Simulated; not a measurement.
# The potential across Cu(210)

A slab of Cu(210) between vacuum on both sides (LDA, 18 × 16 k-points in the plane). The curve is the electrostatic potential energy of an electron, averaged over planes parallel to the surface; zero is the Fermi level.

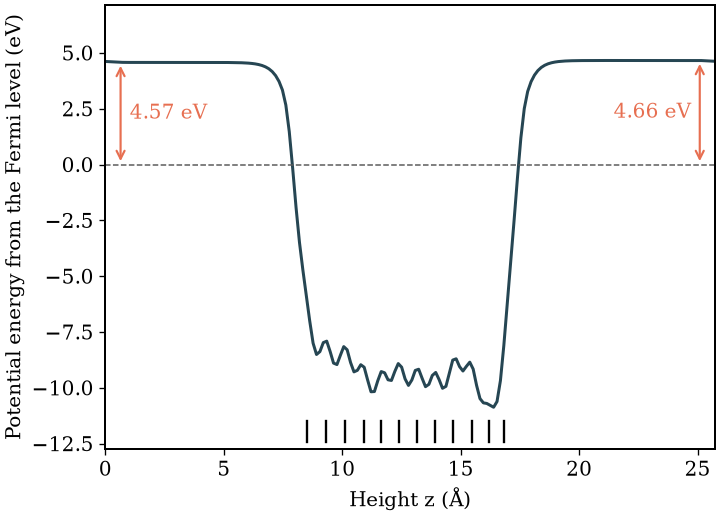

Away from the slab the potential is flat, and its height above the Fermi level is the work function: 4.66 eV on the upper face and 4.57 eV on the lower one. The difference of 0.09 eV is the step that the slab's dipole makes between its two sides. The ticks at the foot mark the 12 atomic layers, 8.3 Å from the first to the last. Near the lower face the layers keep the bulk's spacing, near the upper one they are relaxed. Near the atoms the curve depends on how their cores are smoothed; only its flat parts count here.

Unless a measurement is named, the values are calculated.

The run (SCF and DOS, LDA, Cu, 12 atoms, k-mesh 18×16×1, cutoff 420 eV) took 7.5 min on 4 threads of Arm Neoverse V2, shared host.
